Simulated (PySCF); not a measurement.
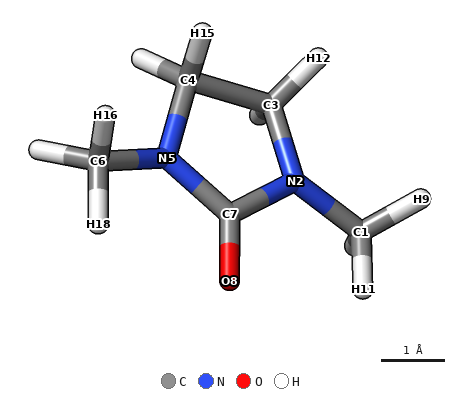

Starting structure of C5H10N2O. Style: stick. Shown at a tilt.

The start comes from GFN2-xTB. Its atoms were then displaced at random by about 0.01 Å.

Theory: PySCF 2.14.0, density-fitted response routines, PBE0-D3(BJ)/def2-TZVP geometry optimisation, gas phase.

```xyz
18

C    -2.3808   -0.6551    0.4324
N    -1.0985   -0.2399   -0.0114
C    -0.8426    1.1082   -0.4639
C     0.7346    1.1060   -0.6385
N     1.1038   -0.0474    0.1351
C     2.4584   -0.5058    0.1300
C     0.0556   -0.8657    0.4249
O     0.1198   -1.9432    0.9527
H    -3.0955   -0.6333   -0.3965
H    -2.7899    0.0449    1.2086
H    -2.3250   -1.6357    0.8508
H    -1.3492    1.3256   -1.3798
H    -1.1658    1.8544    0.2916
H     1.1585    2.0185   -0.2533
H     0.9766    0.9651   -1.6907
H     2.8192   -0.6607   -0.8829
H     3.1177    0.2234    0.6231
H     2.4755   -1.4473    0.6821
```

Question: What does the optimiser find from here?

Answer: Over 8 geometry steps the energy falls by 0.122 eV. The largest move after the best rigid fit is that of H13, 0.14 Å. By element the largest moves are H 0.14 Å, N 0.07 Å, C 0.06 Å, O 0.01 Å. Among the contacts that change: C3–C4 1.587 → 1.526 Å, C1–H10 1.122 → 1.099 Å, C1–H11 1.068 → 1.089 Å, N5–C7 1.361 → 1.378 Å. Bond angles that change, for instance: H14–C4–H15 111.6° → 108.2°, C4–N5–C7 113.5° → 110.6°, H9–C1–H10 105.9° → 108.5°. The run took 3.2 min on 2 threads of AMD EPYC 7R13 Processor, with other jobs on the host.

The structure at the end:

```xyz
18

C    -2.3857   -0.6495    0.4005
N    -1.0917   -0.2470   -0.0659
C    -0.8194    1.1203   -0.4298
C     0.6879    1.0900   -0.6678
N     1.1019    0.0006    0.1795
C     2.4489   -0.4880    0.1684
C     0.0474   -0.8526    0.4201
O     0.1096   -1.9367    0.9590
H    -3.1194   -0.5992   -0.4075
H    -2.7351   -0.0176    1.2285
H    -2.3114   -1.6778    0.7522
H    -1.3780    1.4236   -1.3180
H    -1.0779    1.8070    0.3903
H     1.1738    2.0281   -0.3898
H     0.9211    0.8814   -1.7226
H     2.7895   -0.7192   -0.8500
H     3.1304    0.2479    0.6026
H     2.4805   -1.3993    0.7644
```

After the run, drawn alike:

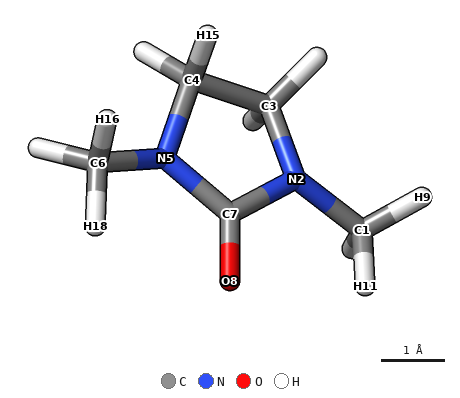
